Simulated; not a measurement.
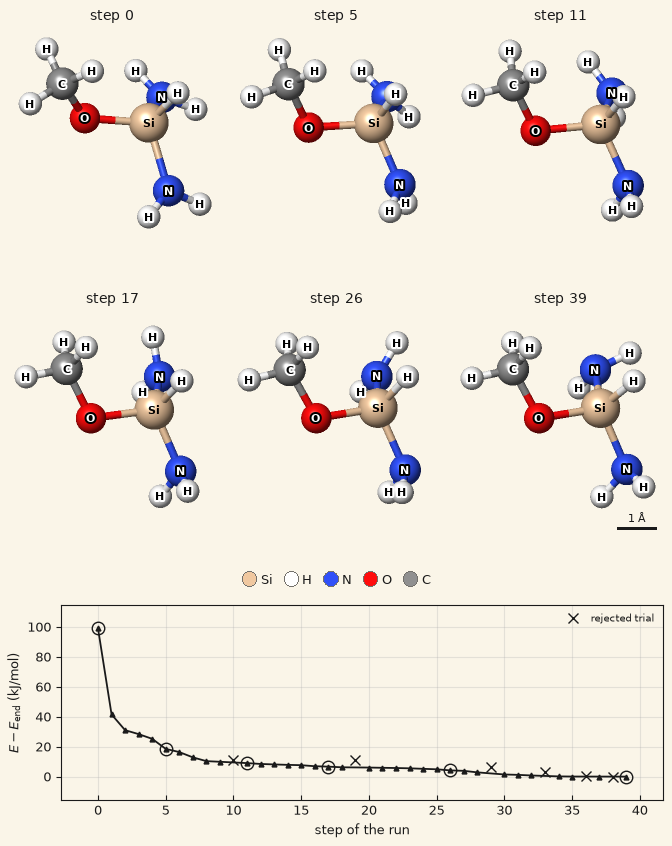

Frames of a relaxation of CH$_{8}$N$_{2}$OSi, marked on the history of the run. Style: ball-and-stick. Shown from a free direction.

The run prepares the start of a later molecular dynamics calculation, from a guessed geometry.

Level of theory: RKS CAM-B3LYP/STO-3G. (no spin polarisation; force threshold 0.02 eV/Å; at most 40 steps)

### What happens along the run?

The largest move after the best rigid fit is that of an H atom, 1.67 Å. Largest moves by element: H 1.67 Å, O 0.64 Å, N 0.61 Å, C 0.26 Å, Si 0.20 Å. Near-neighbour distances that change, for instance: N–Si 1.820 → 1.739 Å, C–O 1.420 → 1.452 Å, O–Si 1.679 → 1.705 Å, H–N 1.060 → 1.038 Å. Bond angles that change, for instance: Si–O–C 125.0° → 111.5°, H–N–H 120.0° → 107.0°, Si–N–H 120.0° → 115.1°. Among other motions, groups turn about O–Si by about 50°, C–O by about 45°. Over 33 accepted moves (39 points after the start) the energy falls by 98.9 kJ/mol. The largest force component goes from 2.1 to 0.02 eV/Å. The line search rejected the trial steps at points 10, 19, 29, 33, 36, 38 of the run, counted from 0. Cost: 110 s on 1 thread of Arm Neoverse V2, on a shared host, peak memory 0.15 GiB. From step 0 to 5: an H atom moves most (0.58 Å), energy −80.4 kJ/mol. From step 5 to 11: an H atom moves most (0.50 Å), energy −9.48 kJ/mol. From step 11 to 17: an H atom moves most (0.62 Å), energy −2.36 kJ/mol. From step 17 to 26: an H atom moves most (0.57 Å), energy −2.50 kJ/mol. From step 26 to 39: an H atom moves most (0.50 Å), energy −4.17 kJ/mol.

```
step  E − E(0), kJ/mol  largest force component, eV/Å      note
   0              0.00                         2.0967          
   1            -57.40                         1.2885          
   2            -67.93                         0.4718          
   3            -70.56                         0.3868          
   4            -73.71                         1.1359          
   5            -80.44                         0.3375          
   6            -82.55                         0.1854          
   7            -86.08                         0.1654          
   8            -88.61                         0.1882          
   9            -89.03                         0.1511          
  10            -87.88                         1.1179  rejected
  12            -90.48                         0.2114          
  13            -90.80                         0.2268          
  15            -91.31                         0.2929          
  16            -91.99                         0.0683          
  18            -92.72                         0.0417          
  19            -88.01                         1.4530  rejected
  21            -93.05                         0.1953          
  22            -93.20                         0.1215          
  24            -93.73                         0.2476          
  25            -94.05                         0.1139          
  27            -95.08                         0.3550          
  28            -96.10                         0.2493          
  30            -97.51                         0.1212          
  31            -97.77                         0.4517          
  33            -95.62                         0.6552  rejected
  34            -98.79                         0.0852          
  36            -98.85                         0.2080  rejected
  37            -98.92                         0.0235          
  39            -98.95                         0.0199
```

Limits of the set-up: STO-3G is a minimal basis, so the numbers are rough.
